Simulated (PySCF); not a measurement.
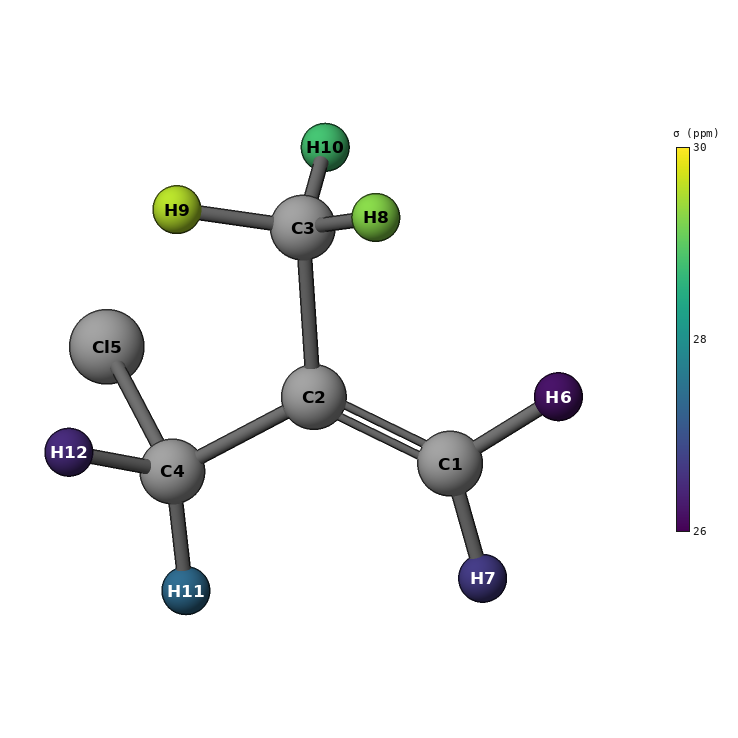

Atoms are coloured by their isotropic NMR shieldings (H only, the others grey). Geometry: a frame of a GFN2-xTB molecular-dynamics simulation, not a minimum. Level of theory: GIAO PBE0/pcSseg-1 NMR shielding, non-relativistic, gas phase (PySCF 2.14.0).

Which H atom is the most shielded (lowest chemical shift)?

Answer. H9 (29.56 ppm).

Which H atom is the least shielded (highest chemical shift)?

Answer. H6 (26.21 ppm).

How wide is the range of H shifts?

Answer. 3.35 ppm.

Give the isotropic NMR shieldings of the H atoms atom by atom.

```tsv
atom	σ (ppm)
H6	26.21
H7	26.70
H8	29.27
H9	29.56
H10	28.80
H11	27.38
H12	26.50
```

Timing: the PBE0/pcSseg-1 NMR shielding run behind this (12 atoms in its input) took 28 s (wall time) on one thread (processor not recorded).
